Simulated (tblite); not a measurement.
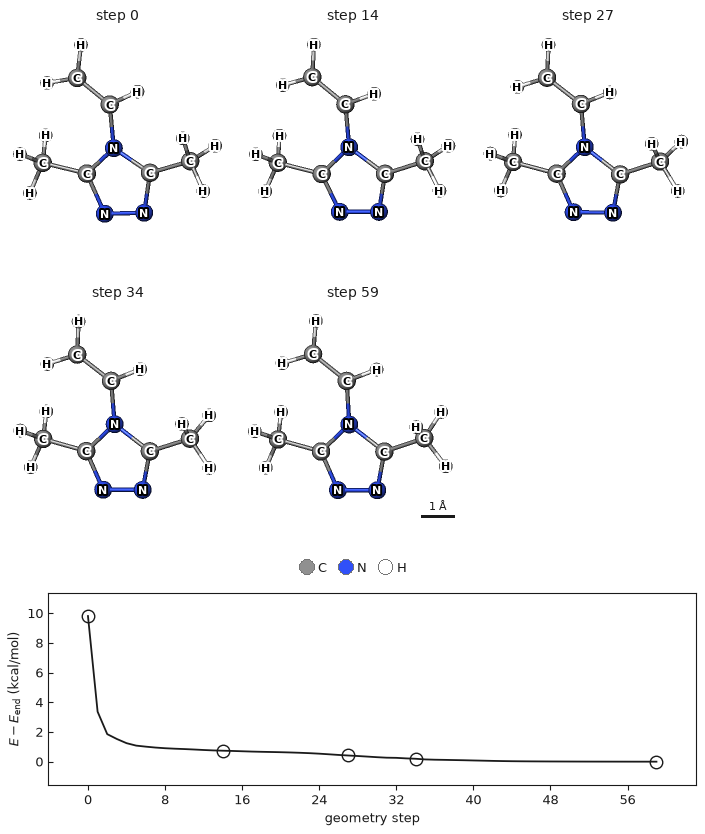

Frames of a relaxation of C$_{6}$H$_{9}$N$_{3}$, marked on the history of the run. A ball-and-stick model, seen at a tilt.

Level of theory: GFN2-xTB geometry optimisation, gas phase (tblite). 

Describe the path.

The energy falls by 9.81 kcal/mol in 59 geometry steps. The largest move after the best rigid fit is that of an H atom, 0.45 Å. Largest moves by element: H 0.45 Å, N 0.14 Å, C 0.07 Å. Near-neighbour distances that change, for instance: C–N 1.358 → 1.295 Å, C–H 1.134 → 1.087 Å, C–N 1.344 → 1.384 Å, C–H 1.112 → 1.075 Å. Among the angles between lasting bonds that change: C–C–H 129.5° → 124.1°, C–C–H 115.6° → 120.0°, N–C–C 129.2° → 124.8°. Groups turn about C–C by about 30°. The run took 0.4 s on 1 thread of Arm Neoverse V1, on a shared host. From step 0 to 14: an H atom moves most (0.09 Å), energy −9.07 kcal/mol. From step 14 to 27: H atoms move most (0.17 Å), energy −0.32 kcal/mol. From step 27 to 34: an H atom moves most (0.13 Å), energy −0.22 kcal/mol. From step 34 to 59: an H atom moves most (0.15 Å), energy −0.20 kcal/mol.
